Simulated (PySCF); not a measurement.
NMR shielding calculation, with input and output: C4HF3N2OS

System: C4HF3N2OS, SMILES O=C(c1cnsn1)C(F)(F)F.
Method: GIAO HCTH407/3-21G NMR shielding, non-relativistic, gas phase (PySCF 2.14.0).

Some settings of this run were made unusual or wrong on purpose. The geometry comes from this level: GFN2-xTB.

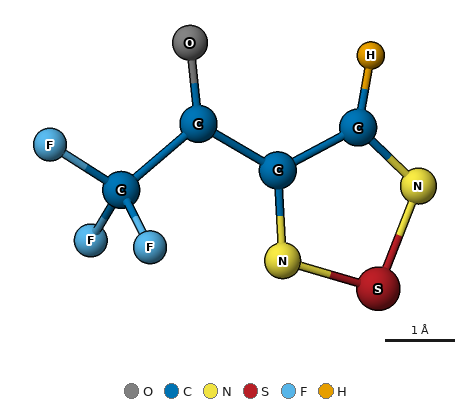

**Figure 1.** The structure (ball-and-stick view, seen at a tilt). Bond lengths as drawn: C–C 1.42 to 1.56 Å, C–F 1.33 to 1.34 Å, C–H 1.07 Å, C–N 1.31 to 1.33 Å, C–O 1.20 Å and N–S 1.60 to 1.63 Å.

## Input
```
{"job": {"kind": "nmr", "xc": "HCTH407", "basis": "3-21G", "pop": false, "scf": {"conv": 0.001, "max_cycle": 52}}, "charge": 0, "multiplicity": 1}
O     -1.097813     1.752006     0.325381
C     -0.778558     0.607885     0.142889
C      0.582618     0.126713    -0.031553
C      1.755147     0.928990    -0.013172
N      2.843970     0.230000    -0.197152
S      2.445357    -1.335584    -0.383131
N      0.867414    -1.156480    -0.232511
C     -1.850070    -0.519675     0.074326
F     -3.080315    -0.036427     0.239839
F     -1.652688    -1.441997     1.025373
F     -1.824150    -1.148376    -1.108072
H      1.790286     1.992260     0.131755
```

The first line tells a small driver script what to run in PySCF; the rest is the geometry in Å.

Hardware: 1 CPU thread, shared host.

Launched with:
```bash
OMP_NUM_THREADS=1 python <driver script> task.json out
```

## The program's output
```
final grid: 129960 points
cycle   1  E = -1029.4602271222  dE =  1.960e+00  |g| = 1.283e+00  |ddm| = 4.648e+00
cycle   2  E = -1026.0218774239  dE =  3.438e+00  |g| = 3.343e+00  |ddm| = 4.843e+00
cycle   3  E = -1027.9374890798  dE = -1.916e+00  |g| = 2.093e+00  |ddm| = 4.458e+00
cycle   4  E = -1029.7093601650  dE = -1.772e+00  |g| = 5.973e-01  |ddm| = 2.707e+00
cycle   5  E = -1029.7460621473  dE = -3.670e-02  |g| = 3.929e-01  |ddm| = 7.716e-01
cycle   6  E = -1029.7790868648  dE = -3.302e-02  |g| = 2.246e-01  |ddm| = 5.378e-01
cycle   7  E = -1029.7815546902  dE = -2.468e-03  |g| = 2.043e-01  |ddm| = 3.851e-01
cycle   8  E = -1029.7897164224  dE = -8.162e-03  |g| = 9.223e-02  |ddm| = 2.769e-01
cycle   9  E = -1029.7918233869  dE = -2.107e-03  |g| = 2.075e-02  |ddm| = 1.259e-01
cycle  10  E = -1029.7919106254  dE = -8.724e-05  |g| = 1.185e-02  |ddm| = 3.970e-02
converged SCF energy = -1029.7919106254

GIAO shielding tensors (ppm)
atom      isotropic    diamagn.    paramagn.     s11        s22        s33       span
  0 O     -206.606     399.083    -605.689   -710.760   -289.230    380.173   1090.933
  1 C       46.547     239.332    -192.785    -27.841     58.244    109.240    137.081
  2 C       74.414     247.851    -173.437     31.415     61.857    129.970     98.555
  3 C       78.650     251.925    -173.275     14.978     64.519    156.452    141.474
  4 N      -63.184     343.475    -406.659   -323.810    -88.886    223.143    546.954
  5 S      139.864    1053.244    -913.380     72.152    136.748    210.693    138.541
  6 N      -72.434     325.404    -397.837   -374.839    -87.243    244.781    619.620
  7 C       84.146     244.744    -160.599     65.914     82.598    103.925     38.011
  8 F      310.044     468.431    -158.386    257.038    316.484    356.611     99.574
  9 F      277.572     471.672    -194.099    223.205    279.833    329.679    106.474
 10 F      277.551     471.657    -194.106    223.124    279.928    329.600    106.476
 11 H       23.952      29.144      -5.192     21.358     24.275     26.222      4.864
```

## What the run reported

```tsv
quantity	value
outcome	converged
total energy	−1029.791911 hartree
HOMO	−6.90 eV
LUMO	−3.90 eV
dipole moment	2.15 D
isotropic shielding, O	−206.6 ppm
isotropic shielding, C	46.5 to 84.1 ppm
isotropic shielding, N	−72.4 to −63.2 ppm
isotropic shielding, S	139.9 ppm
isotropic shielding, F	277.6 to 310.0 ppm
wall time	14 s
peak memory	0.61 GiB
```

## Diagnosis

Some settings of this run were drawn to be unusual or wrong. It converged; results that depend on the unusual settings are not reference values.

Hardware used: one thread of Arm Neoverse V1. The machine was shared with other jobs.
